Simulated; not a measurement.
SiH$_{3}$O: geometry relaxation

System: SiH$_{3}$O, multiplicity 2.
Method: wB97X-V/def2-SVP, UKS.

Figures and captions count atoms from 1; the log counts them from 0 in places.

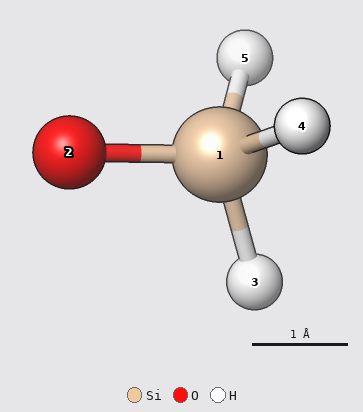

Fig. 1: The input geometry (ball-and-stick view, seen at a tilt; atoms are numbered from 1 in the order of the input). Bond lengths as drawn: H–Si 1.49 Å and O–Si 1.63 Å.

**The input**
```yaml
crystal:
  periodic: [false, false, false]
  atoms:
    - {symbol: Si, position_ang: [-0.907100, 0.576700, -0.244500]}
    - {symbol: O, position_ang: [0.281700, -0.375400, 0.340400]}
    - {symbol: H, position_ang: [-2.099000, -0.248300, -0.578700]}
    - {symbol: H, position_ang: [-0.473700, 1.297400, -1.475800]}
    - {symbol: H, position_ang: [-1.295700, 1.586500, 0.776300]}
basis:
  gaussian:
    orbitals: def2-SVP
magnetization:
  spin_polarized: true
  initial_magnetization: 1
hamiltonian:
  xc: {name: wB97X-V}
relax: {}
```

Command:
```bash
dft run in.yaml --threads 1 --pin off --max-ram 3480MiB --events-out events.jsonl --progress --plain --runs-dir runs
```

**The program's output**
```
The last accepted step is kept in runs//last_step.txt (removed where the run ends without a failure and the disk answers)
Functional definition: wB97X-V
  name "wB97X-V"
  parameter omega = 0.3/bohr
  parameter cx = 0.167
  parameter cx1 = 0.603
  parameter cx2 = 1.194
  parameter css0 = 0.556
  parameter css1 = -0.257
  parameter cos0 = 1.219
  parameter cos1 = -1.850
  parameter b = 6.0
  parameter c = 0.01
  exchange = spin_sum(e_x_unif_sr(omega)*poly(b97_u_x, 1 - cx, cx1, cx2)) + cx*exact_x_sr(omega) + exact_x_lr(omega)
  correlation = spin_sum(e_c_pw_same_spin*poly(b97_u_same, css0, css1))
      + integral(e_c_pw_opposite_spin*poly(b97_u_opposite, cos0, cos1)) + vv10(b, c)
476 factors; integrals over basis functions are off by at most 3.9e-4 eV
180 factors; integrals over basis functions are off by at most 6.1e-7 eV
mean field evaluation 1: about -9959.9983 eV, gradient 3.2e1 eV
mean field evaluation 2: about -9955.7444 eV, gradient 4.9e1 eV
mean field evaluation 4: about -9965.3429 eV, gradient 1.6e0 eV
mean field evaluation 8: about -9965.4396 eV, gradient 5.5e-2 eV
mean field evaluation 16: about -9965.4396 eV, gradient 2.6e-3 eV
mean field evaluation 32: about -9965.4397 eV, gradient 2.1e-8 eV
mean field -9965.43968364 eV, -366.2231535560 hartree, gradient 3.5e-8 eV, S^2 0.753819; 2 other end points of the search recorded, 0 dependent functions left out
the calculation of the forces begins
reference -9965.43968238 eV, -366.2231535097 hartree; 13, 12 occupied and 34, 35 virtual orbitals, 476 factors
relax step   1: F+E_penalty+E_count = -9965.43968364 eV  Δ(F+E_penalty+E_count) = +0.000e0 eV  max|allowed force component| = 1.307e0 eV/Å  Δτ_max = 0.0000 Å  (163 SCF iters, accepted)
these checks for a lower state are left out or cut short: starts, cluster_reference, orbital_swaps, neighbouring_geometries, increment
476 factors; integrals over basis functions are off by at most 3.9e-4 eV
180 factors; integrals over basis functions are off by at most 6.2e-7 eV
mean field -9965.49488931 eV, -366.2251823271 hartree, gradient 2.1e-7 eV, S^2 0.753716; 0 other end points of the search recorded, 0 dependent functions left out
[... from here on the field's lines of each further geometry are left out, up to the last ...]
relax step   2: F+E_penalty+E_count = -9965.49488931 eV  Δ(F+E_penalty+E_count) = -5.521e-2 eV  max|allowed force component| = 7.219e-1 eV/Å  Δτ_max = 0.0400 Å  (89 SCF iters, accepted)
relax step   3: F+E_penalty+E_count = -9965.51120516 eV  Δ(F+E_penalty+E_count) = -1.632e-2 eV  max|allowed force component| = 1.486e-1 eV/Å  Δτ_max = 0.0292 Å  (52 SCF iters, accepted)
relax step   4: F+E_penalty+E_count = -9965.50460306 eV  Δ(F+E_penalty+E_count) = +6.602e-3 eV  max|allowed force component| = 2.617e-1 eV/Å  Δτ_max = 0.0444 Å  (110 SCF iters, rejected (line search))
relax step   5: F+E_penalty+E_count = -9965.51244873 eV  Δ(F+E_penalty+E_count) = -1.244e-3 eV  max|allowed force component| = 4.254e-2 eV/Å  Δτ_max = 0.0160 Å  (89 SCF iters, accepted)
relax step   6: F+E_penalty+E_count = -9965.51296072 eV  Δ(F+E_penalty+E_count) = -5.120e-4 eV  max|allowed force component| = 7.828e-2 eV/Å  Δτ_max = 0.0063 Å  (51 SCF iters, accepted)
relax step   7: F+E_penalty+E_count = -9965.51803910 eV  Δ(F+E_penalty+E_count) = -5.078e-3 eV  max|allowed force component| = 8.831e-2 eV/Å  Δτ_max = 0.0380 Å  (70 SCF iters, accepted)
relax step   8: F+E_penalty+E_count = -9965.43175772 eV  Δ(F+E_penalty+E_count) = +8.628e-2 eV  max|allowed force component| = 6.689e-1 eV/Å  Δτ_max = 0.1428 Å  (46 SCF iters, rejected (line search))
relax step   9: F+E_penalty+E_count = -9965.51943196 eV  Δ(F+E_penalty+E_count) = -1.393e-3 eV  max|allowed force component| = 4.490e-2 eV/Å  Δτ_max = 0.0119 Å  (52 SCF iters, accepted)
relax step  10: F+E_penalty+E_count = -9965.51975848 eV  Δ(F+E_penalty+E_count) = -3.265e-4 eV  max|allowed force component| = 3.753e-2 eV/Å  Δτ_max = 0.0155 Å  (54 SCF iters, accepted)
the calculation of the forces begins
reference -9965.51990037 eV, -366.2261014664 hartree; 13, 12 occupied and 34, 35 virtual orbitals, 476 factors
relax step  11: F+E_penalty+E_count = -9965.51990162 eV  Δ(F+E_penalty+E_count) = -1.431e-4 eV  max|allowed force component| = 9.853e-3 eV/Å  Δτ_max = 0.0049 Å  (52 SCF iters, accepted)
476 factors; integrals over basis functions are off by at most 3.7e-4 eV
180 factors; integrals over basis functions are off by at most 6.3e-7 eV
mean field evaluation 192: about -9965.5199 eV, gradient 4.8e-4 eV
```

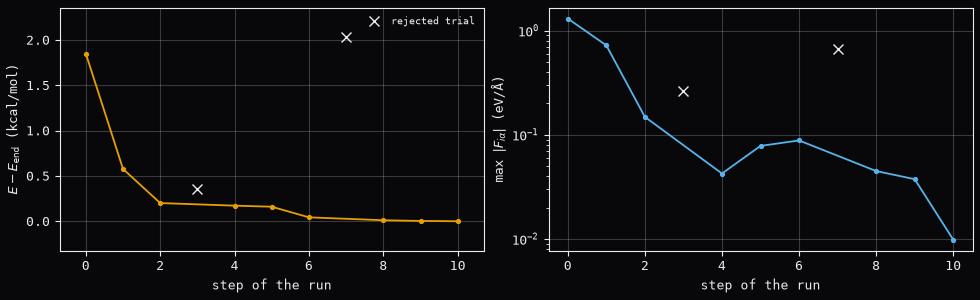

Fig. 2: Progress of the relaxation, step by step (the first geometry is step 0 here and step 1 in the log).

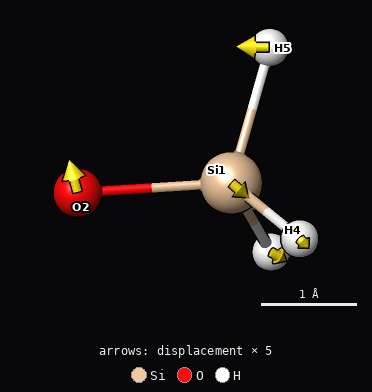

Fig. 3: The starting structure with the displacements as yellow arrows, magnified 5 times (ball-and-stick view, seen at a tilt). The two geometries are laid on each other by the best rigid fit. The atom that moves furthest after the best rigid fit is O2 (0.077 Å). Largest moves by element: O 0.077 Å, H 0.076 Å, Si 0.052 Å. Among the contacts that change: Si1–O2 1.632 → 1.687 Å. Among the angles that change: O2–Si1–H5 109.9° → 101.6°, O2–Si1–H3 109.9° → 112.1°. Over 10 geometry steps the energy falls by 1.85 kcal/mol. The largest force component goes from 1.3 to 0.0099 eV/Å. The line search rejected the trial steps at points 3, 7 (counted from 0) and went back. (Atoms are counted from 1 in the order of the input.)

```
mean field -9965.51990162 eV, -366.2261015125 hartree, gradient 4.6e-6 eV, S^2 0.753493; 3 other end points of the search recorded, 0 dependent functions left out
the calculation of the forces begins
reference -9965.51990037 eV, -366.2261014664 hartree; 13, 12 occupied and 34, 35 virtual orbitals, 476 factors
Total energy: -9965.51990037 eV, -366.2261014664 hartree
Atom 0 at    -0.935720     0.577690    -0.287322 Å, force     0.008244    -0.002325     0.009853 eV/Å
Atom 1 at     0.298485    -0.339712     0.406971 Å, force    -0.008569     0.006143    -0.008370 eV/Å
Atom 2 at    -2.134106    -0.247444    -0.606486 Å, force     0.000204    -0.000867    -0.000730 eV/Å
Atom 3 at    -0.478273     1.302528    -1.505805 Å, force     0.000589    -0.002431     0.002584 eV/Å
Atom 4 at    -1.244186     1.543838     0.810342 Å, force    -0.000468    -0.000521    -0.003337 eV/Å
Dipole moment:    -0.250029     0.181459    -0.148373 e Å
```

**Trajectory as extended XYZ (Å, eV, eV/Å), 11 frames, from step=1 to step=11**
```
5
Properties=species:S:1:pos:R:3:forces:R:3 step=1 energy=-9965.43968
Si   -0.9071    0.5767   -0.2445   -1.1187   1.3069  -1.1174
O     0.2817   -0.3754    0.3404    1.1249  -1.1109   0.8449
H    -2.0990   -0.2483   -0.5787   -0.0158  -0.2190   0.0748
H    -0.4737    1.2974   -1.4758   -0.0633   0.0469  -0.0278
H    -1.2957    1.5865    0.7763    0.0729  -0.0239   0.2254
5
Properties=species:S:1:pos:R:3:forces:R:3 step=2 energy=-9965.49489
Si   -0.9052    0.5967   -0.2731   -0.7219   0.6026  -0.3965
O     0.2596   -0.3877    0.3714    0.6350  -0.5560   0.3828
H    -2.0882   -0.2661   -0.5672    0.0398  -0.0455  -0.0369
H    -0.4779    1.3208   -1.5058   -0.0233  -0.0178   0.0381
H    -1.2821    1.5732    0.7924    0.0703   0.0167   0.0126
5
Properties=species:S:1:pos:R:3:forces:R:3 step=3 energy=-9965.51121
Si   -0.9191    0.6031   -0.2743   -0.1486   0.0832  -0.0353
O     0.2597   -0.3996    0.3889    0.1078  -0.0691   0.0378
H    -2.0807   -0.2836   -0.5891    0.0244   0.0443   0.0316
H    -0.4953    1.3273   -1.5045    0.0277  -0.0102  -0.0024
H    -1.2583    1.5896    0.7967   -0.0113  -0.0483  -0.0317
5
Properties=species:S:1:pos:R:3:forces:R:3 step=4 energy=-9965.50460 accepted=F
Si   -0.9345    0.5992   -0.2664    0.1713  -0.0671  -0.2617
O     0.2896   -0.3817    0.3614   -0.0257  -0.0113   0.1855
H    -2.1037   -0.2643   -0.5809   -0.0721  -0.0236  -0.0094
H    -0.4642    1.3022   -1.4910   -0.1106   0.0827  -0.0332
H    -1.2810    1.5814    0.7945    0.0370   0.0193   0.1187
5
Properties=species:S:1:pos:R:3:forces:R:3 step=5 energy=-9965.51245
Si   -0.9230    0.6014   -0.2766    0.0125  -0.0425  -0.0318
O     0.2718   -0.3927    0.3861   -0.0059   0.0249   0.0219
H    -2.0913   -0.2730   -0.5834   -0.0109   0.0081  -0.0106
H    -0.4851    1.3217   -1.5039   -0.0108   0.0069  -0.0035
H    -1.2662    1.5795    0.7956    0.0151   0.0026   0.0240
5
Properties=species:S:1:pos:R:3:forces:R:3 step=6 energy=-9965.51296
Si   -0.9245    0.5993   -0.2780    0.0271  -0.0783  -0.0376
O     0.2749   -0.3879    0.3887   -0.0160   0.0511   0.0214
H    -2.0955   -0.2701   -0.5853   -0.0224   0.0122  -0.0167
H    -0.4844    1.3201   -1.5044   -0.0107   0.0089  -0.0015
H    -1.2643    1.5754    0.7967    0.0219   0.0060   0.0344
5
Properties=species:S:1:pos:R:3:forces:R:3 step=7 energy=-9965.51804
Si   -0.9270    0.5813   -0.2866   -0.0515  -0.0132   0.0465
O     0.2919   -0.3606    0.4091   -0.0409   0.0883  -0.0421
H    -2.1214   -0.2537   -0.6008    0.0125   0.0105  -0.0064
H    -0.4876    1.3146   -1.5075    0.0361  -0.0334   0.0204
H    -1.2497    1.5553    0.8036    0.0438  -0.0521  -0.0183
5
Properties=species:S:1:pos:R:3:forces:R:3 step=8 energy=-9965.43176 accepted=F
Si   -0.9525    0.5229   -0.3141    0.5692   0.5596   0.5919
O     0.3560   -0.2444    0.4619   -0.6689  -0.1254  -0.4848
H    -2.2216   -0.1936   -0.6510    0.3010  -0.2559   0.1191
H    -0.4749    1.2777   -1.5119   -0.0551  -0.1215   0.0099
H    -1.2008    1.4744    0.8328   -0.1463  -0.0568  -0.2361
5
Properties=species:S:1:pos:R:3:forces:R:3 step=9 energy=-9965.51943
Si   -0.9319    0.5800   -0.2878   -0.0213  -0.0166   0.0373
O     0.2935   -0.3488    0.4101   -0.0191   0.0449  -0.0300
H    -2.1274   -0.2518   -0.6054    0.0072   0.0144   0.0008
H    -0.4841    1.3087   -1.5079    0.0197  -0.0156   0.0138
H    -1.2439    1.5489    0.8088    0.0136  -0.0272  -0.0219
5
Properties=species:S:1:pos:R:3:forces:R:3 step=10 energy=-9965.51976
Si   -0.9377    0.5750   -0.2872    0.0242   0.0375   0.0058
O     0.3006   -0.3353    0.4075   -0.0102  -0.0131  -0.0076
H    -2.1376   -0.2466   -0.6093    0.0033  -0.0068   0.0082
H    -0.4775    1.3010   -1.5045   -0.0053  -0.0084   0.0030
H    -1.2416    1.5428    0.8111   -0.0121  -0.0092  -0.0095
5
Properties=species:S:1:pos:R:3:forces:R:3 step=11 energy=-9965.51990
Si   -0.9357    0.5777   -0.2873    0.0082  -0.0023   0.0099
O     0.2985   -0.3397    0.4070   -0.0086   0.0061  -0.0084
H    -2.1341   -0.2474   -0.6065    0.0002  -0.0009  -0.0007
H    -0.4783    1.3025   -1.5058    0.0006  -0.0024   0.0026
H    -1.2442    1.5438    0.8103   -0.0005  -0.0005  -0.0033
```

**Summary**

| quantity | value |
| --- | --- |
| outcome | converged |
| total energy | −366.226101 hartree |
| basis functions | 47 |
| largest force | 0.013 eV/Å |
| ⟨S²⟩ | 0.753 |
| SCF solution under orbital rotations | stable |
| dipole moment | 1.65 D |
| hardware | 1 thread of Arm Neoverse V2, 128 GiB of memory available, shared host |
| wall time | 1.7 min |
| peak memory | 0.17 GiB |
